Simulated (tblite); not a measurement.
**C₂H₂F₃: geometry relaxation**

The run: geometry relaxation of C₂H₂F₃, multiplicity 2. Method and program: GFN2-xTB geometry optimisation, gas phase (tblite 0.8.0).

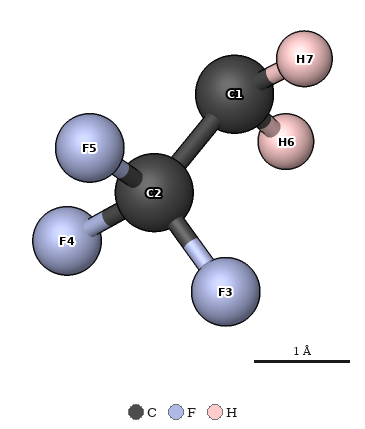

The structure as given in the input (ball-and-stick view, seen at a tilt; atoms are numbered from 1 in the order of the input).

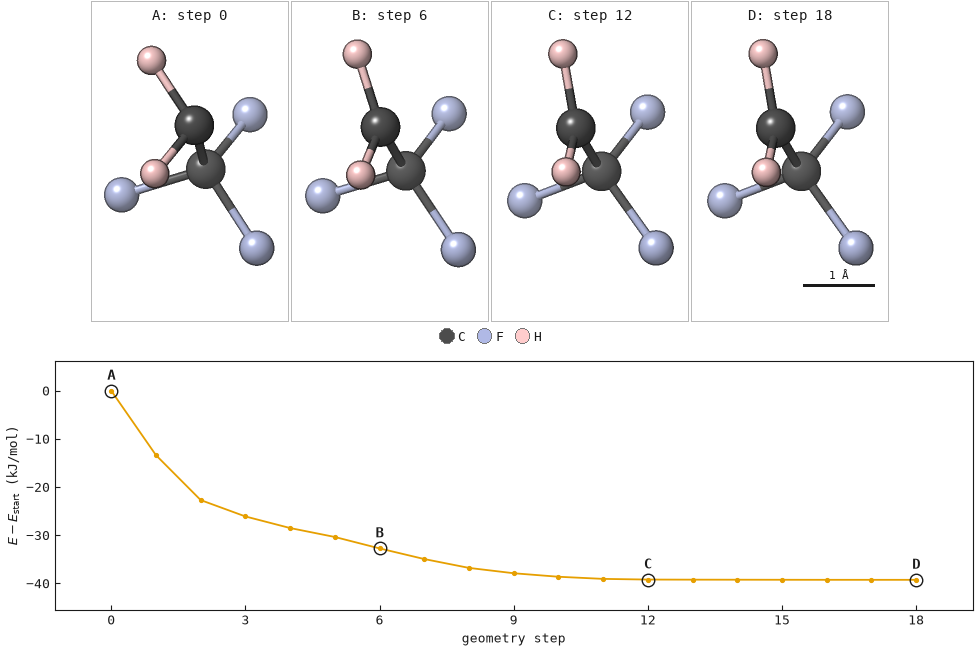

Frames of the relaxation (ball-and-stick view, seen at an oblique angle) above the curves, on which the letters mark them (steps are counted from 0).

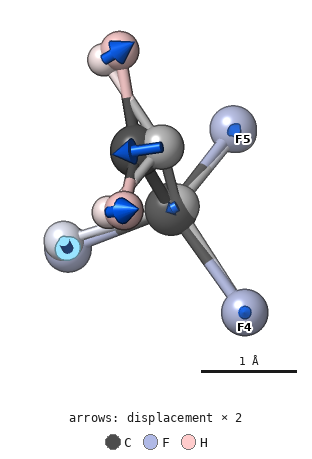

Start (faint) and end (solid) with the displacements as blue arrows, magnified 2 times (ball-and-stick view, seen at an oblique angle). The two geometries are laid on each other by the best rigid fit. After 18 geometry steps the energy has fallen by 39.3 kJ/mol. The largest force component goes from 2.4 to 0.006 eV/Å. The largest move after the best rigid fit is that of C1, 0.29 Å. Largest moves by element: C 0.29 Å, F 0.23 Å, H 0.22 Å. Among the contacts that change: C1–C2 1.515 → 1.470 Å, C1–H7 1.112 → 1.071 Å, C2–F3 1.347 → 1.360 Å, C2–F5 1.329 → 1.342 Å. Among the angles that change: H6–C1–H7 108.3° → 121.8°, C2–C1–H7 106.4° → 119.0°, C2–C1–H6 107.9° → 119.0°. (Atoms are counted from 1 in the order of the input.)

The input and output of the run follow.

### The input
```
{"job": {"kind": "relax", "xc": "GFN2-xTB", "basis": "xTB"}, "charge": 0, "multiplicity": 2}
C      0.740500    -0.209100    -0.325400
C      0.704400     0.876700     0.730400
F      1.816700     1.635300     0.679500
F      0.684000     0.340200     1.954900
F     -0.363000     1.665600     0.667400
H      1.664400    -0.749900    -0.212600
H      0.756900     0.309800    -1.308700
```

The first line tells a small driver script what to run in tblite; the rest is the geometry in Å.

Launched with:
```bash
OMP_NUM_THREADS=1 python <driver script> task.json out
```

### What the program printed
```
step      E/eV     max force
  0    -527.87062    2.917
  1    -528.00925    1.694
  2    -528.10584    0.801
  3    -528.14106    0.579
  4    -528.16600    0.576
  5    -528.18523    0.633
  6    -528.20982    0.560
  7    -528.23271    0.537
  8    -528.25176    0.367
  9    -528.26325    0.280
 10    -528.27080    0.257
 11    -528.27539    0.166
 12    -528.27684    0.058
 13    -528.27706    0.047
 14    -528.27717    0.037
 15    -528.27730    0.035
 16    -528.27739    0.025
 17    -528.27741    0.013
 18    -528.27742    0.007
```

### Trajectory as extended XYZ (Å, eV, eV/Å), 19 frames, from step=0 to step=18
```
7
Properties=species:S:1:pos:R:3:forces:R:3 step=0 energy=-527.87062
C     0.7405   -0.2091   -0.3254    1.4650   2.4080  -0.7500
C     0.7044    0.8767    0.7304   -0.6060  -1.3140   0.1100
F     1.8167    1.6353    0.6795   -0.0780   0.1520  -0.2020
F     0.6840    0.3402    1.9549    0.1030  -0.0380   0.4260
F    -0.3630    1.6656    0.6674    0.0390   0.3370  -0.2330
H     1.6644   -0.7499   -0.2126   -0.2460  -0.7770   0.1890
H     0.7569    0.3098   -1.3087   -0.6780  -0.7680   0.4590
7
Properties=species:S:1:pos:R:3:forces:R:3 step=1 energy=-528.00925
C     0.7615   -0.1747   -0.3361    1.3060   1.0790  -0.0320
C     0.6957    0.8579    0.7320   -0.3350  -0.3160   0.2390
F     1.8156    1.6375    0.6766   -0.2190   0.0350  -0.0830
F     0.6855    0.3396    1.9610    0.0410  -0.1000   0.2450
F    -0.3625    1.6705    0.6640    0.1360   0.0920  -0.1600
H     1.6609   -0.7610   -0.2099   -0.3470  -0.5660   0.1160
H     0.7473    0.2988   -1.3022   -0.5820  -0.2240  -0.3250
7
Properties=species:S:1:pos:R:3:forces:R:3 step=2 energy=-528.10584
C     0.8051   -0.1329   -0.3406    0.6260  -0.0020   0.1160
C     0.6834    0.8427    0.7392    0.1030   0.4530   0.2670
F     1.8090    1.6392    0.6733   -0.1440   0.1370   0.1390
F     0.6871    0.3367    1.9699   -0.0550  -0.1290   0.1120
F    -0.3585    1.6747    0.6584    0.0340  -0.0690  -0.0630
H     1.6500   -0.7806   -0.2058   -0.1160  -0.4790   0.0870
H     0.7277    0.2888   -1.3090   -0.4490   0.0880  -0.6580
7
Properties=species:S:1:pos:R:3:forces:R:3 step=3 energy=-528.14106
C     0.8349   -0.1128   -0.3423    0.2050  -0.1860  -0.1150
C     0.6800    0.8431    0.7470    0.3340   0.4660   0.0790
F     1.8041    1.6430    0.6746   -0.0360   0.2750   0.2930
F     0.6868    0.3331    1.9762   -0.0910  -0.0870   0.0350
F    -0.3566    1.6756    0.6548   -0.0660  -0.0880  -0.0010
H     1.6439   -0.7985   -0.2022   -0.0240  -0.4020   0.0600
H     0.7108    0.2851   -1.3226   -0.3210   0.0200  -0.3500
7
Properties=species:S:1:pos:R:3:forces:R:3 step=4 energy=-528.16600
C     0.8632   -0.0971   -0.3485   -0.0550  -0.2170  -0.1470
C     0.6840    0.8501    0.7538    0.4170   0.2450  -0.1620
F     1.7998    1.6525    0.6818    0.0600   0.3920   0.4180
F     0.6848    0.3287    1.9822   -0.0870  -0.0050  -0.1170
F    -0.3568    1.6752    0.6518   -0.0880  -0.1090   0.0400
H     1.6384   -0.8216   -0.1979   -0.0730  -0.2290  -0.0090
H     0.6905    0.2807   -1.3377   -0.1730  -0.0780  -0.0230
7
Properties=species:S:1:pos:R:3:forces:R:3 step=5 energy=-528.18523
C     0.8842   -0.0885   -0.3554   -0.1710  -0.1230  -0.1060
C     0.6945    0.8591    0.7555    0.3160   0.0350  -0.2590
F     1.7978    1.6673    0.6953    0.1040   0.4270   0.4550
F     0.6817    0.3255    1.9841   -0.0400   0.0580  -0.2620
F    -0.3585    1.6727    0.6502   -0.0150  -0.1470   0.0290
H     1.6323   -0.8432   -0.1951   -0.1450  -0.0800  -0.0740
H     0.6718    0.2756   -1.3492   -0.0500  -0.1700   0.2180
7
Properties=species:S:1:pos:R:3:forces:R:3 step=6 energy=-528.20982
C     0.9070   -0.0815   -0.3652   -0.1950   0.0550   0.0090
C     0.7143    0.8723    0.7527    0.0900  -0.1850  -0.2650
F     1.7972    1.6952    0.7224    0.1010   0.3720   0.4060
F     0.6771    0.3226    1.9803    0.0610   0.0850  -0.3760
F    -0.3601    1.6659    0.6486    0.1050  -0.1640  -0.0430
H     1.6211   -0.8719   -0.1933   -0.2400   0.0950  -0.1470
H     0.6473    0.2660   -1.3602    0.0780  -0.2570   0.4160
7
Properties=species:S:1:pos:R:3:forces:R:3 step=7 energy=-528.23271
C     0.9232   -0.0773   -0.3727   -0.1180   0.2110   0.1250
C     0.7350    0.8837    0.7456   -0.0960  -0.2510  -0.1550
F     1.7984    1.7280    0.7558    0.0190   0.2090   0.2700
F     0.6741    0.3213    1.9691    0.1670   0.0320  -0.3510
F    -0.3596    1.6558    0.6463    0.1750  -0.1170  -0.1550
H     1.6063   -0.8963   -0.1947   -0.2820   0.1940  -0.1750
H     0.6264    0.2533   -1.3639    0.1340  -0.2770   0.4400
7
Properties=species:S:1:pos:R:3:forces:R:3 step=8 energy=-528.25176
C     0.9328   -0.0728   -0.3757    0.0120   0.2570   0.1890
C     0.7515    0.8909    0.7372   -0.1500  -0.1400   0.0040
F     1.7995    1.7586    0.7886   -0.0900   0.0100   0.0990
F     0.6748    0.3203    1.9532    0.2310  -0.0850  -0.1800
F    -0.3560    1.6451    0.6413    0.1440  -0.0150  -0.2530
H     1.5891   -0.9121   -0.1993   -0.2440   0.1850  -0.1420
H     0.6122    0.2386   -1.3598    0.0970  -0.2130   0.2830
7
Properties=species:S:1:pos:R:3:forces:R:3 step=9 energy=-528.26325
C     0.9393   -0.0657   -0.3740    0.0950   0.1580   0.1330
C     0.7590    0.8935    0.7325   -0.0880   0.0270   0.1020
F     1.7981    1.7768    0.8100   -0.1260  -0.0860  -0.0050
F     0.6795    0.3177    1.9409    0.2110  -0.1720   0.0110
F    -0.3516    1.6386    0.6334    0.0480   0.0690  -0.2670
H     1.5744   -0.9186   -0.2045   -0.1650   0.1210  -0.0760
H     0.6050    0.2261   -1.3529    0.0260  -0.1160   0.1020
7
Properties=species:S:1:pos:R:3:forces:R:3 step=10 energy=-528.27080
C     0.9487   -0.0556   -0.3715    0.1040   0.0180   0.0070
C     0.7629    0.8957    0.7317   -0.0020   0.1310   0.1250
F     1.7945    1.7886    0.8249   -0.1050  -0.0950  -0.0400
F     0.6865    0.3123    1.9338    0.1420  -0.1810   0.1150
F    -0.3480    1.6359    0.6228   -0.0340   0.0970  -0.2040
H     1.5608   -0.9231   -0.2089   -0.0850   0.0630  -0.0090
H     0.5986    0.2148   -1.3473   -0.0200  -0.0330   0.0050
7
Properties=species:S:1:pos:R:3:forces:R:3 step=11 energy=-528.27539
C     0.9598   -0.0461   -0.3709    0.0530  -0.0490  -0.0610
C     0.7655    0.8992    0.7337    0.0500   0.1090   0.0670
F     1.7900    1.7961    0.8351   -0.0540  -0.0520  -0.0250
F     0.6936    0.3051    1.9314    0.0600  -0.1150   0.1040
F    -0.3461    1.6357    0.6116   -0.0560   0.0670  -0.1030
H     1.5491   -0.9270   -0.2117   -0.0170   0.0160   0.0410
H     0.5919    0.2056   -1.3439   -0.0360   0.0240  -0.0220
7
Properties=species:S:1:pos:R:3:forces:R:3 step=12 energy=-528.27684
C     0.9671   -0.0415   -0.3722    0.0040  -0.0380  -0.0440
C     0.7676    0.9021    0.7357    0.0350   0.0290   0.0040
F     1.7871    1.7992    0.8396   -0.0150  -0.0110  -0.0010
F     0.6974    0.3001    1.9322    0.0180  -0.0400   0.0290
F    -0.3462    1.6367    0.6051   -0.0220   0.0170  -0.0340
H     1.5435   -0.9298   -0.2118    0.0070   0.0050   0.0530
H     0.5873    0.2017   -1.3432   -0.0270   0.0380  -0.0060
7
Properties=species:S:1:pos:R:3:forces:R:3 step=13 energy=-528.27706
C     0.9685   -0.0412   -0.3731   -0.0110  -0.0080  -0.0100
C     0.7684    0.9029    0.7361    0.0100  -0.0090  -0.0150
F     1.7864    1.7995    0.8402   -0.0020   0.0020   0.0060
F     0.6982    0.2987    1.9329    0.0110  -0.0130  -0.0090
F    -0.3466    1.6371    0.6036    0.0030  -0.0050  -0.0170
H     1.5428   -0.9302   -0.2109    0.0100   0.0000   0.0460
H     0.5861    0.2018   -1.3433   -0.0220   0.0330  -0.0020
7
Properties=species:S:1:pos:R:3:forces:R:3 step=14 energy=-528.27717
C     0.9690   -0.0412   -0.3738   -0.0110   0.0000   0.0010
C     0.7691    0.9032    0.7359   -0.0060  -0.0190  -0.0140
F     1.7861    1.7999    0.8408    0.0020   0.0030   0.0060
F     0.6987    0.2980    1.9329    0.0090  -0.0010  -0.0270
F    -0.3466    1.6371    0.6027    0.0160  -0.0150  -0.0090
H     1.5427   -0.9307   -0.2096    0.0030   0.0080   0.0360
H     0.5849    0.2024   -1.3435   -0.0130   0.0240   0.0080
7
Properties=species:S:1:pos:R:3:forces:R:3 step=15 energy=-528.27730
C     0.9685   -0.0419   -0.3744   -0.0080   0.0220   0.0230
C     0.7696    0.9030    0.7354   -0.0170  -0.0250  -0.0130
F     1.7859    1.7998    0.8411    0.0090   0.0050   0.0030
F     0.6995    0.2970    1.9324    0.0030   0.0060  -0.0340
F    -0.3465    1.6369    0.6015    0.0200  -0.0200  -0.0010
H     1.5429   -0.9302   -0.2072    0.0020   0.0010   0.0190
H     0.5839    0.2040   -1.3433   -0.0070   0.0110   0.0040
7
Properties=species:S:1:pos:R:3:forces:R:3 step=16 energy=-528.27739
C     0.9686   -0.0417   -0.3746    0.0030   0.0080   0.0080
C     0.7700    0.9027    0.7347   -0.0140  -0.0090  -0.0020
F     1.7858    1.8005    0.8421    0.0070   0.0000  -0.0040
F     0.7003    0.2962    1.9312   -0.0020   0.0040  -0.0250
F    -0.3460    1.6362    0.6003    0.0120  -0.0150   0.0040
H     1.5426   -0.9304   -0.2052   -0.0090   0.0130   0.0040
H     0.5825    0.2051   -1.3431    0.0030  -0.0020   0.0140
7
Properties=species:S:1:pos:R:3:forces:R:3 step=17 energy=-528.27741
C     0.9681   -0.0419   -0.3744    0.0050   0.0110   0.0060
C     0.7698    0.9024    0.7345   -0.0020  -0.0010  -0.0020
F     1.7859    1.8002    0.8419    0.0070  -0.0010  -0.0060
F     0.7006    0.2959    1.9305   -0.0050  -0.0020  -0.0080
F    -0.3457    1.6359    0.6000   -0.0010  -0.0060   0.0050
H     1.5426   -0.9297   -0.2044   -0.0030   0.0010   0.0020
H     0.5825    0.2056   -1.3426    0.0000  -0.0030   0.0030
7
Properties=species:S:1:pos:R:3:forces:R:3 step=18 energy=-528.27742
C     0.9684   -0.0415   -0.3743    0.0060   0.0020  -0.0030
C     0.7698    0.9024    0.7344    0.0030   0.0040   0.0000
F     1.7860    1.8004    0.8420    0.0040  -0.0020  -0.0050
F     0.7006    0.2959    1.9302   -0.0050  -0.0040  -0.0020
F    -0.3456    1.6357    0.6000   -0.0050  -0.0020   0.0040
H     1.5424   -0.9298   -0.2044   -0.0030   0.0030   0.0020
H     0.5824    0.2055   -1.3425    0.0010  -0.0020   0.0040
```

### Results in brief

| quantity | value |
| --- | --- |
| outcome | converged |
| total energy | −528.2774 eV |
| hardware | 1 CPU thread, shared host |
| peak memory | 0.32 GiB |

The GFN2-xTB geometry optimisation behind this (7 atoms in its input) took 0.04 s of wall time on one thread of Arm Neoverse V2. The machine was shared with other jobs.
